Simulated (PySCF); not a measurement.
**C2H3NOSi: core binding energies at several levels of theory**

How much do the core binding energies of C2H3NOSi (`N#C[SiH2]C=O`) depend on the level of theory, and what does each level cost?

Programs: PySCF 2.14.0, with density-fitted response routines of our own. Each step states its level of theory. These are calculated values for one molecule in the gas phase, unless marked as measured. Atoms are numbered from 0 throughout.

## 1. Starting geometry

8 atoms, charge 0, multiplicity 1; geometry from: GFN2-xTB. The atoms were then displaced at random by about 0.01 Å, so the start is not that level's minimum.

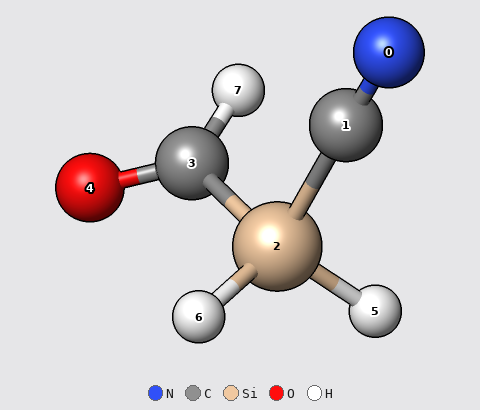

As it starts; nitrogen blue, carbon grey, silicon light orange, oxygen red, hydrogen white, atoms numbered; sticks join atoms by distance.

## 2. Geometry optimisation at PBE0-D3(BJ)/def2-SVP

Job settings and geometry (Å):

```
{"job": {"xc": "PBE0", "basis": "def2-SVP", "d3": "d3bj", "grid": 1, "shake": 0.01, "kind": "geom"}, "charge": 0, "multiplicity": 1}
N      2.296610     1.515270    -0.609690
C      1.534450     0.703770    -0.337930
Si     0.318920    -0.649880     0.109540
C     -1.342820     0.228540     0.106950
O     -2.186380     0.094400     0.982290
H      0.362310    -1.618870    -0.973250
H      0.678430    -1.160180     1.442360
H     -1.606390     0.867790    -0.772730
```

Launch:

```console
> OMP_NUM_THREADS=1 python probes_run.py task.json out
```

One launch serves the whole session: the jobs run in the order shown.

Log:

```text
step   0  E = -496.83119053  max force = 0.041522
step   1  E = -496.83356386  max force = 0.013326
step   2  E = -496.83349842  max force = 0.011191
step   3  E = -496.83426270  max force = 0.003999
step   4  E = -496.83435763  max force = 0.001247
step   5  E = -496.83438733  max force = 0.000571
step   6  E = -496.83441586  max force = 0.000499
step   7  E = -496.83443644  max force = 0.000524
step   8  E = -496.83447046  max force = 0.000907
step   9  E = -496.83451725  max force = 0.001318
step  10  E = -496.83460602  max force = 0.001478
step  11  E = -496.83488405  max force = 0.001411
step  12  E = -496.83503056  max force = 0.002388
step  13  E = -496.83505422  max force = 0.001023
step  14  E = -496.83514297  max force = 0.000830
step  15  E = -496.83515473  max force = 0.000871
step  16  E = -496.83518372  max force = 0.000270
step  17  E = -496.83517836  max force = 0.000207
step  18  E = -496.83518444  max force = 0.000093
optimisation converged
```

Wall time 43 s (1 thread of Arm Neoverse V2, shared host); peak memory 0.38 GiB.

The steps of the relaxation: (the energy doesn't fall at every step)

| step | energy from step 0 (eV) | largest force component (eV/Å) |
| --- | --- | --- |
| 0 | 0.0000 | 2.1351 |
| 1 | -0.0646 | 0.6853 |
| 2 | -0.0628 | 0.5755 |
| 3 | -0.0836 | 0.2056 |
| 4 | -0.0862 | 0.0641 |
| 5 | -0.0870 | 0.0294 |
| 6 | -0.0878 | 0.0257 |
| 7 | -0.0883 | 0.0269 |
| 8 | -0.0893 | 0.0466 |
| 9 | -0.0905 | 0.0678 |
| 10 | -0.0929 | 0.0760 |
| 11 | -0.1005 | 0.0726 |
| 12 | -0.1045 | 0.1228 |
| 13 | -0.1051 | 0.0526 |
| 14 | -0.1076 | 0.0427 |
| 15 | -0.1079 | 0.0448 |
| 16 | -0.1087 | 0.0139 |
| 17 | -0.1085 | 0.0106 |
| 18 | -0.1087 | 0.0048 |

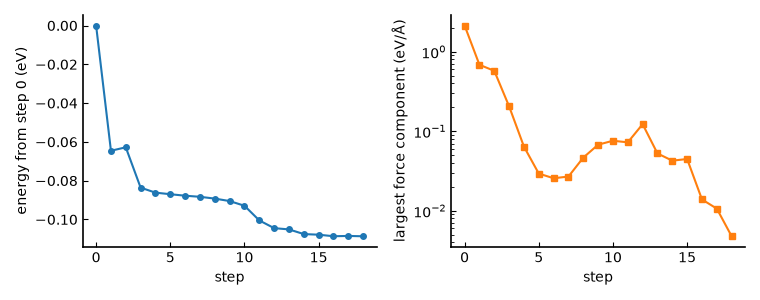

Energy and largest force along the relaxation.

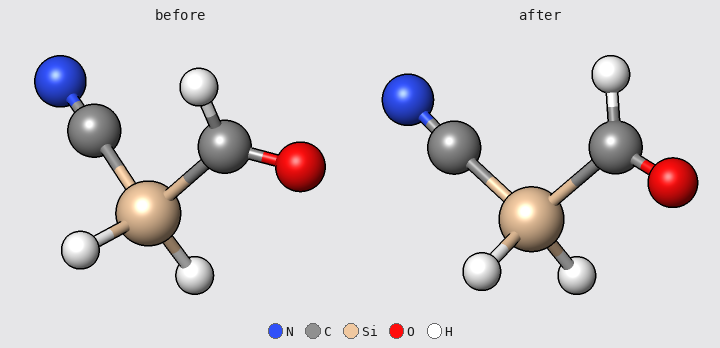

Before and after, at one scale.

Close pairs (by a distance rule), those that changed most:

| bond | before (Å) | after (Å) | change (Å) |
| --- | --- | --- | --- |
| Si2–C3 | 1.880 | 1.934 | +0.054 |
| Si2–H5 | 1.454 | 1.486 | +0.033 |
| C3–O4 | 1.223 | 1.203 | -0.020 |
| C1–Si2 | 1.874 | 1.857 | -0.017 |
| Si2–H6 | 1.472 | 1.486 | +0.014 |
| N0–C1 | 1.146 | 1.160 | +0.014 |
| C3–H7 | 1.119 | 1.123 | +0.005 |

The end geometry stands in the next job.

| at the end point | value |
| --- | --- |
| rotational constants (GHz, main isotopes) | 13.247, 1.928, 1.718 |
| dipole moment (D) | 1.43 |

## 3. Core-electron binding energies: SCAN, X2C

Job settings and geometry (Å):

```
{"job": {"kind": "xps"}, "charge": 0, "multiplicity": 1}
N      2.375638     1.178323    -1.135466
C      1.600566     0.464109    -0.651139
Si     0.295782    -0.608365     0.120595
C     -1.345410     0.405509     0.255409
O     -2.299019    -0.116744     0.770586
H      0.078838    -1.792877    -0.750853
H      0.749045    -1.004270     1.479376
H     -1.400759     1.455249    -0.141039
```

With the program's defaults for keys left out, this is: delta-SCF UKS SCAN, pcX-2 on the ionised atom, pcseg-1 elsewhere, spin-free X2C.

Log:

```text
ground state, core basis on atom 0 (N), 120 functions
  cycle   1  E = -497.87745989  |g| = 7.06e-01
  cycle   2  E = -497.01474173  |g| = 2.07e+00
  cycle   3  E = -497.98025608  |g| = 1.46e-01
  cycle   4  E = -497.98207816  |g| = 1.30e-01
  cycle   5  E = -497.98471449  |g| = 7.48e-02
  cycle   6  E = -497.98595983  |g| = 5.09e-03
  cycle   7  E = -497.98596708  |g| = 1.56e-03
  cycle   8  E = -497.98596836  |g| = 5.97e-04
  cycle   9  E = -497.98596985  |g| = 1.82e-04
  E(ground) = -498.02401576 Eh
hole in N 1s of atom 0
  cycle   1  E = -482.37203912  |g| = 1.84e+00
  cycle   2  E = -478.53927073  |g| = 2.89e+00
  cycle   3  E = -481.31213226  |g| = 1.42e+00
  cycle   4  E = -481.66906702  |g| = 1.30e+00
  cycle   5  E = -482.94426394  |g| = 5.42e-01
  cycle   6  E = -483.00105429  |g| = 3.58e-01
  cycle   7  E = -483.07490998  |g| = 1.19e-01
  cycle   8  E = -483.08046251  |g| = 6.82e-02
  cycle   9  E = -483.08236242  |g| = 3.49e-02
  cycle  10  E = -483.08288001  |g| = 7.09e-03
  cycle  11  E = -483.08292259  |g| = 2.61e-03
  cycle  12  E = -483.08293161  |g| = 1.15e-03
  cycle  13  E = -483.08293589  |g| = 4.23e-04
  E(ion) = -483.12089842 Eh   <S^2> = 0.8306   hole on atom = 1.000   binding energy = 405.534 eV
ground state, core basis on atom 1 (C), 120 functions
  cycle   1  E = -497.97571328  |g| = 5.84e-02
  cycle   2  E = -497.97519393  |g| = 5.17e-02
  cycle   3  E = -497.97474349  |g| = 6.75e-02
  cycle   4  E = -497.97578896  |g| = 5.90e-03
  cycle   5  E = -497.97579757  |g| = 2.71e-03
  cycle   6  E = -497.97579827  |g| = 2.81e-04
  E(ground) = -498.01739517 Eh
hole in C 1s of atom 1
  cycle   1  E = -486.68941398  |g| = 1.50e+00
  cycle   2  E = -481.06295371  |g| = 3.08e+00
  cycle   3  E = -482.47389662  |g| = 2.09e+00
  cycle   4  E = -486.37566173  |g| = 1.15e+00
  cycle   5  E = -487.22199454  |g| = 1.90e-01
  cycle   6  E = -487.21319882  |g| = 2.39e-01
  cycle   7  E = -487.23846897  |g| = 8.71e-02
  cycle   8  E = -487.24255822  |g| = 1.52e-02
  cycle   9  E = -487.24272668  |g| = 1.19e-02
  cycle  10  E = -487.24282401  |g| = 6.35e-03
  cycle  11  E = -487.24290294  |g| = 2.99e-03
  cycle  12  E = -487.24293233  |g| = 2.32e-03
  cycle  13  E = -487.24293872  |g| = 1.28e-03
  cycle  14  E = -487.24294027  |g| = 2.67e-04
  E(ion) = -487.28268275 Eh   <S^2> = 0.8161   hole on atom = 1.000   binding energy = 292.106 eV
ground state, core basis on atom 2 (Si), 131 functions
  cycle   1  E = -498.06574027  |g| = 2.88e-01
  cycle   2  E = -498.06393007  |g| = 9.94e-02
  cycle   3  E = -498.05072956  |g| = 2.56e-01
  cycle   4  E = -498.06603588  |g| = 1.40e-02
  cycle   5  E = -498.06606129  |g| = 3.44e-03
  cycle   6  E = -498.06606383  |g| = 1.43e-03
  cycle   7  E = -498.06606255  |g| = 2.45e-04
  E(ground) = -498.06445863 Eh
hole in Si 1s of atom 2
  cycle   1  E = -429.08396846  |g| = 4.35e+00
  cycle   2  E = -428.35213569  |g| = 2.55e+00
  cycle   3  E = -428.10345773  |g| = 1.97e+00
  cycle   4  E = -429.88783266  |g| = 7.55e-01
  cycle   5  E = -430.08445013  |g| = 3.34e-01
  cycle   6  E = -430.12009992  |g| = 2.25e-01
  cycle   7  E = -430.14070589  |g| = 5.09e-02
  cycle   8  E = -430.14189355  |g| = 1.12e-02
  cycle   9  E = -430.14196600  |g| = 2.08e-03
  cycle  10  E = -430.14196878  |g| = 6.32e-04
  cycle  11  E = -430.14196923  |g| = 3.21e-04
  E(ion) = -430.14858794 Eh   <S^2> = 0.7526   hole on atom = 1.000   binding energy = 1848.085 eV
hole in Si 2p of atom 2
  cycle   1  E = -493.74185800  |g| = 1.24e+00
  cycle   2  E = -493.06076395  |g| = 1.55e+00
  cycle   3  E = -493.52229468  |g| = 1.08e+00
  cycle   4  E = -494.03991896  |g| = 2.32e-01
  cycle   5  E = -494.05377775  |g| = 1.51e-01
  cycle   6  E = -494.06016211  |g| = 9.90e-02
  cycle   7  E = -494.06460420  |g| = 1.31e-02
  cycle   8  E = -494.06469147  |g| = 3.47e-03
  cycle   9  E = -494.06469838  |g| = 7.08e-04
  cycle  10  E = -494.06469958  |g| = 3.78e-04
  E(ion) = -494.07437262 Eh   <S^2> = 0.7521   hole on atom = 1.002   binding energy = 108.576 eV
  2p3/2 = 108.333 eV   2p1/2 = 108.957 eV
ground state, core basis on atom 3 (C), 120 functions
  cycle   1  E = -497.97672883  |g| = 6.03e-02
  cycle   2  E = -497.97675926  |g| = 2.20e-02
  cycle   3  E = -497.97673125  |g| = 2.68e-02
  cycle   4  E = -497.97686368  |g| = 1.23e-02
  cycle   5  E = -497.97689817  |g| = 2.40e-03
  cycle   6  E = -497.97689970  |g| = 1.16e-03
  cycle   7  E = -497.97690052  |g| = 1.68e-04
  E(ground) = -498.01625066 Eh
hole in C 1s of atom 3
  cycle   1  E = -486.61235958  |g| = 1.49e+00
  cycle   2  E = -483.43960683  |g| = 2.47e+00
  cycle   3  E = -483.88626838  |g| = 2.03e+00
  cycle   4  E = -486.97044324  |g| = 6.84e-01
  cycle   5  E = -486.95651924  |g| = 6.90e-01
  cycle   6  E = -487.15269442  |g| = 1.98e-01
  cycle   7  E = -487.16982809  |g| = 4.29e-02
  cycle   8  E = -487.17116153  |g| = 1.81e-02
  cycle   9  E = -487.17162932  |g| = 1.19e-02
  cycle  10  E = -487.17203162  |g| = 8.78e-03
  cycle  11  E = -487.17235008  |g| = 6.03e-03
  cycle  12  E = -487.17236630  |g| = 2.48e-03
  cycle  13  E = -487.17238470  |g| = 1.66e-03
  cycle  14  E = -487.17239553  |g| = 1.39e-03
  cycle  15  E = -487.17240276  |g| = 1.35e-03
  cycle  16  E = -487.17242639  |g| = 1.24e-03
  cycle  17  E = -487.17245066  |g| = 1.14e-03
  cycle  18  E = -487.17245479  |g| = 7.80e-04
  cycle  19  E = -487.17245570  |g| = 7.36e-04
  cycle  20  E = -487.17245629  |g| = 2.77e-04
  E(ion) = -487.20998577 Eh   <S^2> = 0.9007   hole on atom = 1.000   binding energy = 294.053 eV
ground state, core basis on atom 4 (O), 120 functions
  cycle   1  E = -498.00036135  |g| = 9.54e-02
  cycle   2  E = -497.99921570  |g| = 8.36e-02
  cycle   3  E = -497.99901792  |g| = 9.02e-02
  cycle   4  E = -498.00054647  |g| = 7.30e-03
  cycle   5  E = -498.00056026  |g| = 2.47e-03
  cycle   6  E = -498.00056089  |g| = 7.04e-04
  cycle   7  E = -498.00056167  |g| = 1.15e-04
  E(ground) = -498.03822071 Eh
hole in O 1s of atom 4
  cycle   1  E = -477.35458394  |g| = 2.22e+00
  cycle   2  E = -475.09157412  |g| = 2.55e+00
  cycle   3  E = -475.31902279  |g| = 1.95e+00
  cycle   4  E = -478.16025577  |g| = 2.38e-01
  cycle   5  E = -478.16744683  |g| = 1.58e-01
  cycle   6  E = -478.18240015  |g| = 7.29e-02
  cycle   7  E = -478.18502957  |g| = 5.00e-02
  cycle   8  E = -478.18615117  |g| = 1.10e-02
  cycle   9  E = -478.18620702  |g| = 3.10e-03
  cycle  10  E = -478.18621283  |g| = 9.44e-04
  cycle  11  E = -478.18621288  |g| = 3.17e-04
  E(ion) = -478.22483007 Eh   <S^2> = 0.7685   hole on atom = 1.000   binding energy = 539.150 eV
```

Run time: 21 s. Hardware: 1 thread of Arm Neoverse V2, shared host; peak memory 0.4 GiB.

The holes in one table. −ε is the ground-state orbital energy:

| hole | stands for | environment | ΔSCF (eV; 2p as the shell's mean) | −ε (eV) | ⟨S²⟩ |
| --- | --- | --- | --- | --- | --- |
| N1s on N0 | N0 | nitrile nitrogen | 405.53 | 386.7 | 0.831 |
| C1s on C1 | C1 | nitrile carbon | 292.11 | 274.7 | 0.816 |
| Si1s on Si2 | Si2 | silicon bonded to 2 C, 2 H | 1848.08 | 1794.9 | 0.753 |
| Si2p on Si2 | Si2 | silicon bonded to 2 C, 2 H | 108.54 | 97.7 | 0.752 |
| C1s on C3 | C3 | carbonyl carbon | 294.05 (doubtful) | 276.9 | 0.901 |
| O1s on O4 | O4 | carbonyl oxygen | 539.15 | 517.8 | 0.768 |

Doubtful: the ion did not converge, its hole moved, or its ⟨S²⟩ is well above 0.75.

With the spin-orbit splitting: Si2 2p3/2 108.33, 2p1/2 108.96 eV. The table gives each 2p level as the mean over the whole 2p shell (two parts 2p3/2, one part 2p1/2), which differs a little from the single hole in the log.

## 4. Core-electron binding energies: B3LYP, X2C

Settings changed since step 3:

```diff
@@ -1,2 +1,2 @@
-{"job": {"kind": "xps"}, "charge": 0, "multiplicity": 1}
+{"job": {"kind": "xps", "xc": "B3LYP"}, "charge": 0, "multiplicity": 1}
 N      2.375638     1.178323    -1.135466
```

Method: delta-SCF UKS B3LYP, pcX-2 on the ionised atom, pcseg-1 elsewhere, spin-free X2C.

Log:

```text
ground state, core basis on atom 0 (N), 120 functions
  cycle   1  E = -497.97160983  |g| = 8.01e-01
  cycle   2  E = -497.16655545  |g| = 2.09e+00
  cycle   3  E = -498.11066786  |g| = 8.51e-02
  cycle   4  E = -498.11067651  |g| = 9.15e-02
  cycle   5  E = -498.11223357  |g| = 4.12e-02
  cycle   6  E = -498.11258847  |g| = 4.82e-03
  cycle   7  E = -498.11259478  |g| = 1.08e-03
  cycle   8  E = -498.11259323  |g| = 4.14e-04
  E(ground) = -498.11227591 Eh
hole in N 1s of atom 0
  cycle   1  E = -482.50583810  |g| = 1.85e+00
  cycle   2  E = -479.73421947  |g| = 2.70e+00
  cycle   3  E = -482.72279398  |g| = 9.66e-01
  cycle   4  E = -482.94737508  |g| = 7.99e-01
  cycle   5  E = -483.17881106  |g| = 2.32e-01
  cycle   6  E = -483.19898282  |g| = 9.24e-02
  cycle   7  E = -483.20306221  |g| = 2.53e-02
  cycle   8  E = -483.20336823  |g| = 7.58e-03
  cycle   9  E = -483.20340834  |g| = 3.02e-03
  cycle  10  E = -483.20342132  |g| = 1.44e-03
  cycle  11  E = -483.20342732  |g| = 6.42e-04
  cycle  12  E = -483.20342753  |g| = 1.36e-04
  E(ion) = -483.20316575 Eh   <S^2> = 0.7841   hole on atom = 1.000   binding energy = 405.698 eV
ground state, core basis on atom 1 (C), 120 functions
  cycle   1  E = -498.10443451  |g| = 5.45e-02
  cycle   2  E = -498.10268883  |g| = 9.67e-02
  cycle   3  E = -498.10459275  |g| = 2.42e-02
  cycle   4  E = -498.10471939  |g| = 3.96e-03
  cycle   5  E = -498.10472342  |g| = 1.25e-03
  cycle   6  E = -498.10472377  |g| = 9.64e-05
  E(ground) = -498.10454464 Eh
hole in C 1s of atom 1
  cycle   1  E = -486.82106939  |g| = 1.50e+00
  cycle   2  E = -484.42717972  |g| = 2.34e+00
  cycle   3  E = -486.91724882  |g| = 9.57e-01
  cycle   4  E = -487.25493244  |g| = 5.16e-01
  cycle   5  E = -487.34267338  |g| = 2.08e-01
  cycle   6  E = -487.35933030  |g| = 6.63e-02
  cycle   7  E = -487.36127642  |g| = 3.61e-02
  cycle   8  E = -487.36187259  |g| = 6.09e-03
  cycle   9  E = -487.36193282  |g| = 3.83e-03
  cycle  10  E = -487.36196176  |g| = 1.74e-03
  cycle  11  E = -487.36197702  |g| = 8.01e-04
  cycle  12  E = -487.36197707  |g| = 2.85e-04
  E(ion) = -487.36181979 Eh   <S^2> = 0.7807   hole on atom = 1.000   binding energy = 292.324 eV
ground state, core basis on atom 2 (Si), 131 functions
  cycle   1  E = -498.16650910  |g| = 1.64e-01
  cycle   2  E = -498.16657641  |g| = 3.73e-02
  cycle   3  E = -498.16649973  |g| = 3.51e-02
  cycle   4  E = -498.16666073  |g| = 1.83e-02
  cycle   5  E = -498.16672230  |g| = 1.47e-03
  cycle   6  E = -498.16672259  |g| = 8.80e-04
  cycle   7  E = -498.16672297  |g| = 8.34e-05
  E(ground) = -498.16676348 Eh
hole in Si 1s of atom 2
  cycle   1  E = -429.22359559  |g| = 4.39e+00
  cycle   2  E = -429.17505947  |g| = 2.22e+00
  cycle   3  E = -429.26590892  |g| = 1.48e+00
  cycle   4  E = -430.10566697  |g| = 6.76e-01
  cycle   5  E = -430.28116957  |g| = 1.92e-01
  cycle   6  E = -430.29400412  |g| = 1.13e-01
  cycle   7  E = -430.29880580  |g| = 2.65e-02
  cycle   8  E = -430.29912606  |g| = 4.26e-03
  cycle   9  E = -430.29913651  |g| = 4.92e-04
  E(ion) = -430.29920359 Eh   <S^2> = 0.7519   hole on atom = 1.000   binding energy = 1846.770 eV
hole in Si 2p of atom 2
  cycle   1  E = -493.85117581  |g| = 1.23e+00
  cycle   2  E = -493.59483146  |g| = 1.24e+00
  cycle   3  E = -493.90160104  |g| = 7.95e-01
  cycle   4  E = -494.16625175  |g| = 1.53e-01
  cycle   5  E = -494.17377452  |g| = 8.28e-02
  cycle   6  E = -494.17585559  |g| = 4.80e-02
  cycle   7  E = -494.17683926  |g| = 6.19e-03
  cycle   8  E = -494.17685880  |g| = 7.69e-04
  cycle   9  E = -494.17686044  |g| = 2.45e-04
  E(ion) = -494.17691310 Eh   <S^2> = 0.7521   hole on atom = 1.002   binding energy = 108.569 eV
  2p3/2 = 108.322 eV   2p1/2 = 108.942 eV
ground state, core basis on atom 3 (C), 120 functions
  cycle   1  E = -498.10434519  |g| = 4.85e-02
  cycle   2  E = -498.10395577  |g| = 5.31e-02
  cycle   3  E = -498.10435069  |g| = 3.00e-02
  cycle   4  E = -498.10451343  |g| = 5.71e-03
  cycle   5  E = -498.10451910  |g| = 2.44e-03
  cycle   6  E = -498.10451953  |g| = 4.52e-04
  E(ground) = -498.10427970 Eh
hole in C 1s of atom 3
  cycle   1  E = -486.74514662  |g| = 1.50e+00
  cycle   2  E = -483.85892794  |g| = 2.39e+00
  cycle   3  E = -485.26541262  |g| = 1.86e+00
  cycle   4  E = -487.17222892  |g| = 5.15e-01
  cycle   5  E = -487.15888341  |g| = 5.69e-01
  cycle   6  E = -487.28853863  |g| = 1.07e-01
  cycle   7  E = -487.29248471  |g| = 5.62e-02
  cycle   8  E = -487.29397832  |g| = 9.11e-03
  cycle   9  E = -487.29406111  |g| = 4.33e-03
  cycle  10  E = -487.29411776  |g| = 2.58e-03
  cycle  11  E = -487.29415429  |g| = 1.42e-03
  cycle  12  E = -487.29416023  |g| = 3.27e-04
  E(ion) = -487.29388109 Eh   <S^2> = 0.7876   hole on atom = 1.000   binding energy = 294.166 eV
ground state, core basis on atom 4 (O), 120 functions
  cycle   1  E = -498.12765770  |g| = 7.39e-02
  cycle   2  E = -498.12645246  |g| = 9.05e-02
  cycle   3  E = -498.12761643  |g| = 4.18e-02
  cycle   4  E = -498.12792907  |g| = 3.88e-03
  cycle   5  E = -498.12793342  |g| = 1.09e-03
  cycle   6  E = -498.12793361  |g| = 2.30e-04
  E(ground) = -498.12786771 Eh
hole in O 1s of atom 4
  cycle   1  E = -477.49461050  |g| = 2.23e+00
  cycle   2  E = -475.66601452  |g| = 2.47e+00
  cycle   3  E = -477.16628365  |g| = 1.34e+00
  cycle   4  E = -478.26853882  |g| = 3.54e-01
  cycle   5  E = -478.20005874  |g| = 5.15e-01
  cycle   6  E = -478.31829099  |g| = 6.69e-02
  cycle   7  E = -478.32006660  |g| = 1.15e-02
  cycle   8  E = -478.32011864  |g| = 4.34e-03
  cycle   9  E = -478.32012917  |g| = 9.46e-04
  cycle  10  E = -478.32013017  |g| = 2.83e-04
  E(ion) = -478.32003582 Eh   <S^2> = 0.7600   hole on atom = 1.000   binding energy = 538.999 eV
```

It took 23 s on 1 thread of Arm Neoverse V2, shared host; peak memory 0.46 GiB.

Binding energies by hole, beside the orbital energy of the ground state; the difference holds orbital relaxation and, for a density functional, its self-interaction error:

| hole | stands for | environment | ΔSCF (eV; 2p as the shell's mean) | −ε (eV) | ⟨S²⟩ |
| --- | --- | --- | --- | --- | --- |
| N1s on N0 | N0 | nitrile nitrogen | 405.70 | 390.5 | 0.784 |
| C1s on C1 | C1 | nitrile carbon | 292.32 | 278.1 | 0.781 |
| Si1s on Si2 | Si2 | silicon bonded to 2 C, 2 H | 1846.77 | 1804.4 | 0.752 |
| Si2p on Si2 | Si2 | silicon bonded to 2 C, 2 H | 108.53 | 100.3 | 0.752 |
| C1s on C3 | C3 | carbonyl carbon | 294.17 | 280.2 | 0.788 |
| O1s on O4 | O4 | carbonyl oxygen | 539.00 | 522.1 | 0.760 |

With the spin-orbit splitting: Si2 2p3/2 108.32, 2p1/2 108.94 eV. The table gives each 2p level as the mean over the whole 2p shell (two parts 2p3/2, one part 2p1/2), which differs a little from the single hole in the log.

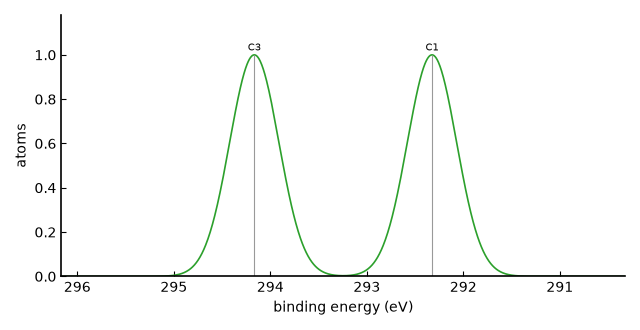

The C1s photoelectron lines, weighted by the number of atoms. Lines are broadened to a width of 0.60 eV (Gaussian).

(Continued in part 2 of 4.)
